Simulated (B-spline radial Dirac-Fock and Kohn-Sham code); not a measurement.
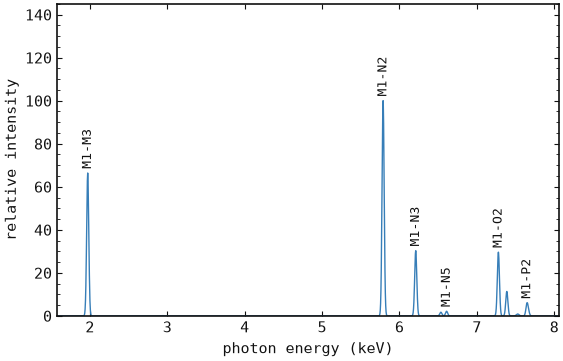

Figure. X-ray emission lines that fill an M1 (3s) hole, broadened by a Gaussian of 32 eV full width. Multiplet splitting by the open shell is left out. Species: No⁺ in the configuration [Rn] 5f13 7s2, which is not the ground configuration. Level of theory: independent-particle rates on relativistic LDA orbitals of the hole state (multipoles to L = 3), energies from Dirac–Fock ΔSCF; calculated with a radial B-spline solver. Widths ruled by Coster–Kronig decay come out up to twice the measured ones in this model.

What can be read from it?

The strongest line is M1-N2 at 5.7891 keV with 40.0 % of the photons, then M1-M3 at 1.9722 keV (27 %), M1-N3 at 6.2106 keV (12 %), M1-O2 at 7.2787 keV (12 %), M1-O3 at 7.3876 keV (4.5 %). The hole has a width of 21.3 eV and a fluorescence yield of 0.0105.
